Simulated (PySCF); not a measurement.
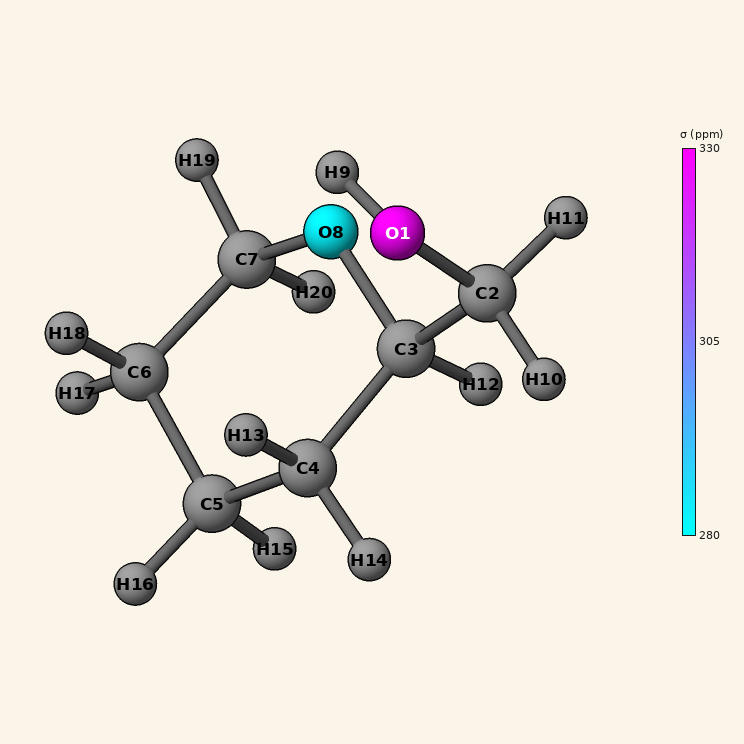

Atoms are coloured by their isotropic NMR shieldings (O only, the others grey). Computed geometry: PBE0-D3(BJ)/def2-SVP optimisation. No frequency run is at hand to confirm it as a minimum. Properties computed with GIAO PBE0/pcSseg-1 NMR shielding, non-relativistic, IEF-PCM chloroform (PySCF 2.14.0).

Give the isotropic NMR shieldings of the O atoms atom by atom.

| atom | σ (ppm) |
| --- | --- |
| O1 | 329.2 |
| O8 | 281.9 |

Cost: the PBE0/pcSseg-1 NMR shielding run behind this (20 atoms in its input) needed 44 s on one thread of Intel Xeon Platinum 8488C, with a peak memory of 1.1 GiB. The host was shared with other jobs, which can slow a run.
